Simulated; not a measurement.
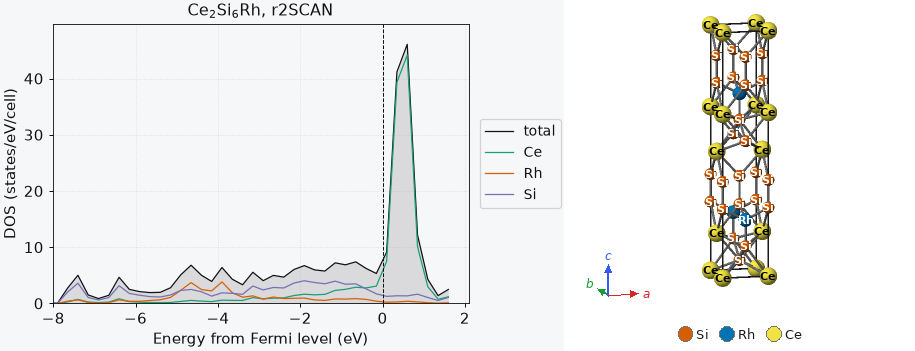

What does this figure show?

Density of states of Ce2Si6Rh, space group Amm2 (No. 38), 9 atoms in the cell, a structure borrowed from another compound, beside the structure. Computed with an electronic-structure code: DFT with r2SCAN, PAW plane waves, no spin polarisation, 5×5×5 k mesh. Energies are counted from the Fermi level. The partial curves are projected on Löwdin-orthogonalised atomic shells.

It is a metal. The density of states at the Fermi level isn't well fixed here: it changes fast, and within 0.3 eV it runs from 5.3 to 35 per eV and cell. The tallest peak in the window is at 0.6 eV; by projected weight it is Ce almost alone.

The structure was built from a prototype or by substitution, so it need not be a known phase. The atoms aren't at rest in this cell (largest force 1.8 eV/Å), so the relaxed material can differ.

Cost: the run behind this (9 atoms in its input) needed 4.4 min of wall time on one thread (processor not recorded). The program was a development build.
